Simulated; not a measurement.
Geometry relaxation of SiO (charge +1)

- system: SiO, charge +1, multiplicity 2
- method: r2SCAN/def2-SVP, UKS

The geometry comes from this level: PBE0-D4/def2-TZVP. Figures and captions count atoms from 1; the log counts them from 0 in places.

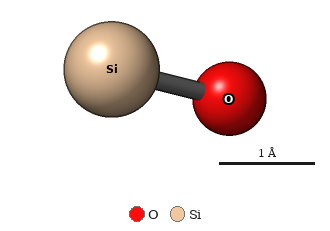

Figure 1. The starting structure (ball-and-stick view, seen at a tilt). Bond lengths as drawn: O–Si 1.51 Å.

**Input**
```yaml
crystal:
  periodic: [false, false, false]
  atoms:
    - {symbol: O, position_ang: [-0.640700, 0.231500, -0.324000]}
    - {symbol: Si, position_ang: [0.640700, -0.231500, 0.324000]}
basis:
  gaussian:
    orbitals: def2-SVP
total_charge: 1
magnetization:
  spin_polarized: true
  initial_magnetization: 1
hamiltonian:
  xc: {name: r2SCAN}
relax: {}
```

Run as:
```bash
dft run in.yaml --threads 1 --pin off --max-ram 3480MiB --events-out events.jsonl --progress --plain --runs-dir runs
```

**Output**
```
The last accepted step is kept in runs//last_step.txt (removed where the run ends without a failure and the disk answers)
Functional definition: r2SCAN
  name "r2SCAN"
  parameter k0 = 0.174
  parameter k1 = 0.065
  parameter a1 = 4.9479
  exchange = r2scan_x(k0 = k0, k1 = k1, a1 = a1)
  correlation = r2scan_c
339 factors; their error is unknown
mean field evaluation 1: about -9877.7907 eV, gradient 8.0e1 eV
mean field evaluation 2: about -9668.9213 eV, gradient 1.4e2 eV
mean field evaluation 4: about -9902.7502 eV, gradient 3.1e1 eV
mean field evaluation 8: about -9907.1844 eV, gradient 1.5e-1 eV
mean field evaluation 16: about -9907.1553 eV, gradient 1.5e-5 eV
mean field evaluation 32: about -9906.3656 eV, gradient 6.7e0 eV
mean field -9907.15532437 eV, -364.0812428597 hartree, gradient 1.4e-5 eV, S^2 0.759679; 4 other end points of the search recorded, 0 dependent functions left out
the calculation of the forces begins
reference -9907.15533177 eV, -364.0812431316 hartree; 11, 10 occupied and 21, 22 virtual orbitals, 339 factors
relax step   1: F+E_penalty+E_count = -9907.15532437 eV  Δ(F+E_penalty+E_count) = +0.000e0 eV  max|allowed force component| = 1.215e0 eV/Å  Δτ_max = 0.0000 Å  (93 SCF iters, accepted)
these checks for a lower state are left out or cut short: starts, cluster_reference, orbital_swaps, neighbouring_geometries, increment
339 factors; their error is unknown
mean field -9907.16877519 eV, -364.0817371680 hartree, gradient 1.3e-5 eV, S^2 0.760184; 0 other end points of the search recorded, 0 dependent functions left out
the calculation of the forces begins
reference -9907.16878258 eV, -364.0817374395 hartree; 11, 10 occupied and 21, 22 virtual orbitals, 339 factors
relax step   2: F+E_penalty+E_count = -9907.16877519 eV  Δ(F+E_penalty+E_count) = -1.345e-2 eV  max|allowed force component| = 6.196e-1 eV/Å  Δτ_max = 0.0063 Å  (40 SCF iters, accepted)
these checks for a lower state are left out or cut short: starts, cluster_reference, orbital_swaps, neighbouring_geometries, increment
339 factors; their error is unknown
mean field -9907.17384319 eV, -364.0819234136 hartree, gradient 1.7e-5 eV, S^2 0.760760; 0 other end points of the search recorded, 0 dependent functions left out
the calculation of the forces begins
reference -9907.17385056 eV, -364.0819236846 hartree; 11, 10 occupied and 21, 22 virtual orbitals, 339 factors
relax step   3: F+E_penalty+E_count = -9907.17384319 eV  Δ(F+E_penalty+E_count) = -5.068e-3 eV  max|allowed force component| = 3.631e-2 eV/Å  Δτ_max = 0.0066 Å  (40 SCF iters, accepted)
these checks for a lower state are left out or cut short: starts, cluster_reference, orbital_swaps, neighbouring_geometries, increment
339 factors; their error is unknown
mean field -9907.17386024 eV, -364.0819240401 hartree, gradient 2.2e-5 eV, S^2 0.760810; 0 other end points of the search recorded, 0 dependent functions left out
the calculation of the forces begins
reference -9907.17386761 eV, -364.0819243111 hartree; 11, 10 occupied and 21, 22 virtual orbitals, 339 factors
relax step   4: F+E_penalty+E_count = -9907.17386024 eV  Δ(F+E_penalty+E_count) = -1.705e-5 eV  max|allowed force component| = 1.006e-2 eV/Å  Δτ_max = 0.0006 Å  (33 SCF iters, accepted)
these checks for a lower state are left out or cut short: starts, cluster_reference, orbital_swaps, neighbouring_geometries, increment
339 factors; their error is unknown
mean field evaluation 64: about -9907.1739 eV, gradient 4.9e-5 eV
mean field -9907.17386166 eV, -364.0819240925 hartree, gradient 7.3e-6 eV, S^2 0.760799; 0 other end points of the search recorded, 0 dependent functions left out
the calculation of the forces begins
reference -9907.17386904 eV, -364.0819243635 hartree; 11, 10 occupied and 21, 22 virtual orbitals, 339 factors
relax step   5: F+E_penalty+E_count = -9907.17386166 eV  Δ(F+E_penalty+E_count) = -1.426e-6 eV  max|allowed force component| = 1.141e-5 eV/Å  Δτ_max = 0.0001 Å  (32 SCF iters, accepted)
339 factors; their error is unknown
mean field evaluation 96: about -9906.5264 eV, gradient 1.2e0 eV
```

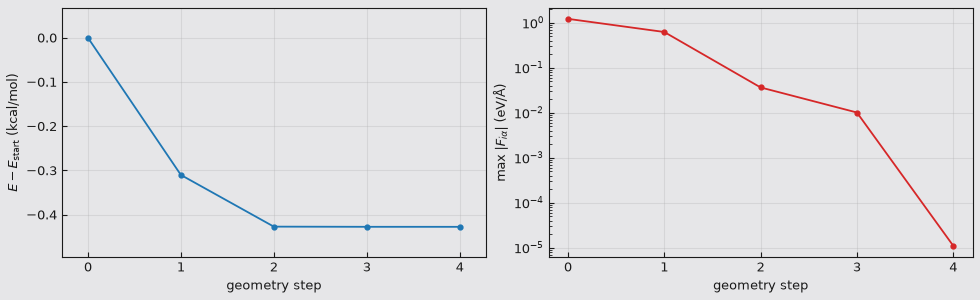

Figure 2. Progress of the relaxation, step by step (the first geometry is step 0 here and step 1 in the log). The largest moves after the best rigid fit, 0.013 Å, are those of O1 and Si2. Largest moves by element: O 0.013 Å, Si 0.013 Å. Among the contacts that change: O1–Si2 1.509 → 1.535 Å. After 4 geometry steps the energy has fallen by 0.43 kcal/mol. The largest force component goes from 1.2 to under 0.0001 eV/Å. (Atoms are counted from 1 in the order of the input.)

```
mean field -9907.17386166 eV, -364.0819240925 hartree, gradient 7.3e-6 eV, S^2 0.760799; 5 other end points of the search recorded, 0 dependent functions left out
the calculation of the forces begins
reference -9907.17386904 eV, -364.0819243635 hartree; 11, 10 occupied and 21, 22 virtual orbitals, 339 factors
Total energy: -9907.17386904 eV, -364.0819243635 hartree
Atom 0 at    -0.652023     0.235591    -0.329726 Å, force     0.000011    -0.000004     0.000006 eV/Å
Atom 1 at     0.652023    -0.235591     0.329726 Å, force    -0.000011     0.000004    -0.000006 eV/Å
Dipole moment:     0.794619    -0.287115     0.401836 e Å
```

**Trajectory as extended XYZ (Å, eV, eV/Å), 5 frames, from step=1 to step=5**
```
2
Properties=species:S:1:pos:R:3:forces:R:3 step=1 energy=-9907.15532
O    -0.6407    0.2315   -0.3240   -1.2146   0.4389  -0.6142
Si    0.6407   -0.2315    0.3240    1.2146  -0.4389   0.6142
2
Properties=species:S:1:pos:R:3:forces:R:3 step=2 energy=-9907.16878
O    -0.6460    0.2334   -0.3267   -0.6196   0.2239  -0.3133
Si    0.6460   -0.2334    0.3267    0.6196  -0.2239   0.3133
2
Properties=species:S:1:pos:R:3:forces:R:3 step=3 energy=-9907.17384
O    -0.6517    0.2355   -0.3295   -0.0363   0.0131  -0.0184
Si    0.6517   -0.2355    0.3295    0.0363  -0.0131   0.0184
2
Properties=species:S:1:pos:R:3:forces:R:3 step=4 energy=-9907.17386
O    -0.6521    0.2356   -0.3298    0.0101  -0.0036   0.0051
Si    0.6521   -0.2356    0.3298   -0.0101   0.0036  -0.0051
2
Properties=species:S:1:pos:R:3:forces:R:3 step=5 energy=-9907.17386
O    -0.6520    0.2356   -0.3297    0.0000   0.0000   0.0000
Si    0.6520   -0.2356    0.3297    0.0000   0.0000   0.0000
```

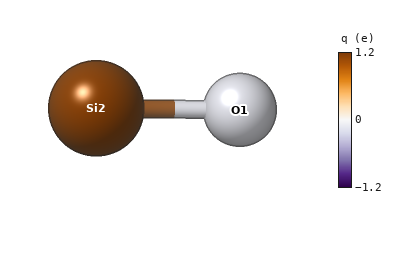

Figure 3. Mulliken charges, as the colour of each atom (ball-and-stick view, seen at a tilt; atoms are numbered from 1 in the order of the input). By element: O −0.13 and Si +1.13 e.

**Key numbers**

```csv
quantity,value
outcome,converged
total energy,−364.081924 hartree
basis functions,32
largest force,0.000 eV/Å
⟨S²⟩,0.761
SCF solution under orbital rotations,stable
hardware,"1 thread of Arm Neoverse V2, 112 GiB of memory available, shared host"
wall time,11 s
peak memory,0.11 GiB
```
